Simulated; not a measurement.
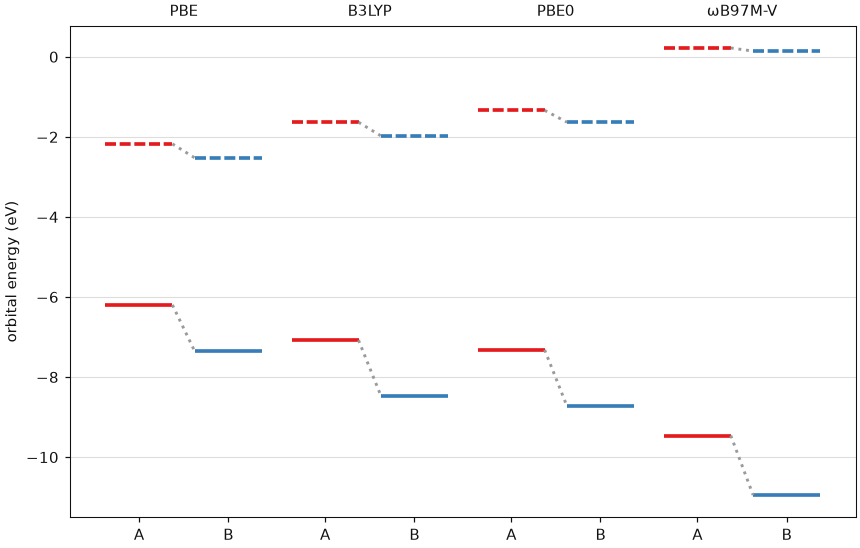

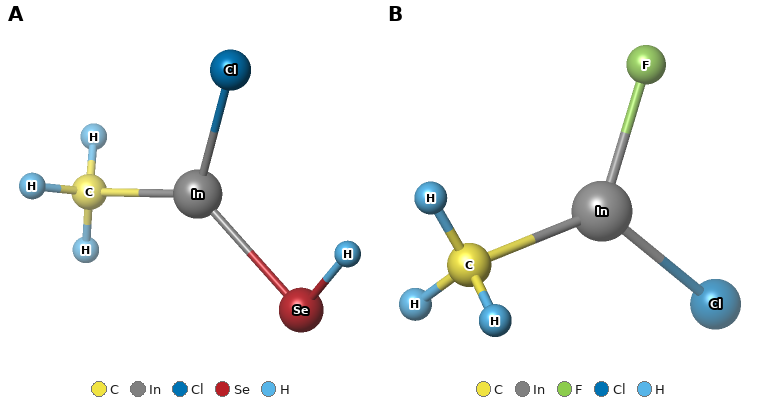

One change: A, CH₄ClInSe (SMILES [CH3][In]([Cl])[SeH]), becomes B, CH₃ClFIn (SMILES [CH3][In]([F])[Cl]). SeH on In is replaced by F. HOMO (solid) and LUMO (dashed) computed in def2-TZVPP at PBE0-D4/def2-TZVP geometries, both minima by their frequencies, gas phase. Empty levels above zero depend strongly on the basis.

### What does the change do to HOMO and LUMO?

PBE: the HOMO falls by 1.16 eV, the LUMO falls by 0.35 eV, and the separation goes from 4.02 to 4.83 eV. B3LYP: the HOMO falls by 1.39 eV, the LUMO falls by 0.34 eV, and the separation goes from 5.44 to 6.49 eV. PBE0: the HOMO falls by 1.41 eV, the LUMO falls by 0.30 eV, and the separation goes from 5.98 to 7.09 eV. ωB97M-V: the HOMO falls by 1.49 eV, the LUMO falls by 0.08 eV, and the separation goes from 9.68 to 11.09 eV.

### Do the functionals agree on the effect?

They agree on the direction for both levels; the HOMO shift lies between −1.49 and −1.16 eV and the LUMO shift between −0.35 and −0.08 eV, while the separations themselves differ by up to 6.3 eV between functionals.

Known limits of this run: core potentials past krypton; spin-orbit coupling is left out, and with In it can shift these values.
